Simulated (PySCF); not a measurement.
```xyz
5
charge 0, multiplicity 1
C     0.0149   -0.0221   -0.0123
H    -0.5315   -0.9095   -0.3582
H    -0.2857    0.8487   -0.6099
H    -0.2170    0.1618    1.0450
H     1.0941   -0.1894   -0.1266
```

Work out the structure from the coordinates.

The molecule is CH4. Its SMILES string is `C`. This geometry has Td symmetry. Coordination: 1 C tetrahedral.

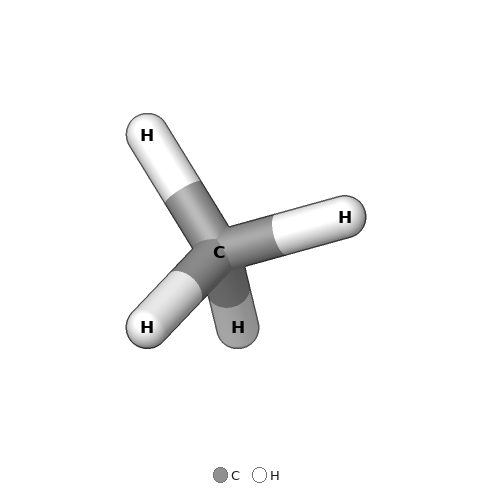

(Drawn from a calculation with PySCF.)

The TDDFT B3LYP/def2-SVPD run behind this (5 atoms in its input) took 3 s on one thread of Arm Neoverse V1, with a peak memory of 0.26 GiB. The host was shared with other jobs.
